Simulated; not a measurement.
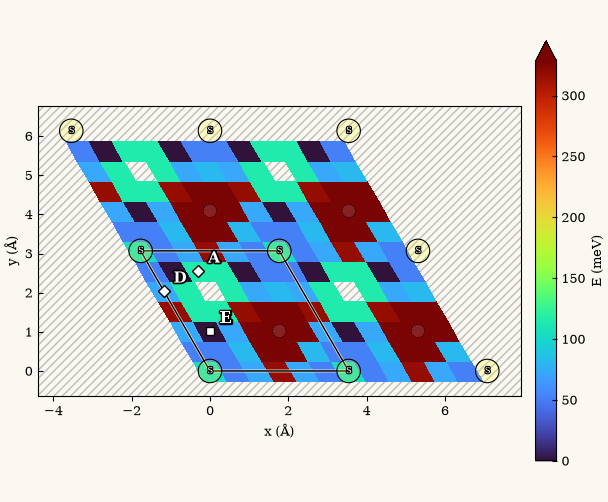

Cl on a two-dimensional sheet of PtS₂ of the 1T type (3 atoms of substrate and one adsorbate in a 1 × 1 cell). Cl is moved over the surface cell; relaxed at each place: the height of the adsorbate's atoms; substrate rigid; the origin of the map has the adsorbate above S2. Places are given modulo a cell vector. The map is drawn in real space over the plane of the surface. The scan uses a 6 × 6 grid; 9 points were computed and 26 follow by symmetry. At 1 point there is no value. All energies are given in meV relative to the lowest grid point. The magnetic moment jumps between some neighbouring points. With one adsorbate in each 1 × 1 cell, its nearest image is 3.5 Å away, so neighbouring adsorbates interact. All numbers below come from DFT PBE+D3(BJ), scalar-relativistic, plane waves, PAW. Settings: cutoff 420 eV, k-mesh 9×9×1, gaussian smearing 0.05 eV, spin-polarised.

Drawn: one coloured cell a grid point, labelled circles for the atoms of the top layer and small ones for the second layer, the outline of one cell of the 2 × 2 shown, one colour for all values above the top of the scale, hatched blanks where no value was computed, lettered points.

### Rank the lettered points by energy, lowest first.

E (0 meV), D (72 meV), A (114 meV).

PAW datasets: the set soft_1.

Cost: the run behind this (4 atoms in its input) needed 24 min (wall time) on one thread of Arm Neoverse V1. Launch command: `dft run input.yaml --threads 1 --pin off --max-ram 3072MiB --backend cpu --events-out ev --progress --plain --runs-dir out`. The host was shared with other jobs. The program was a development build.
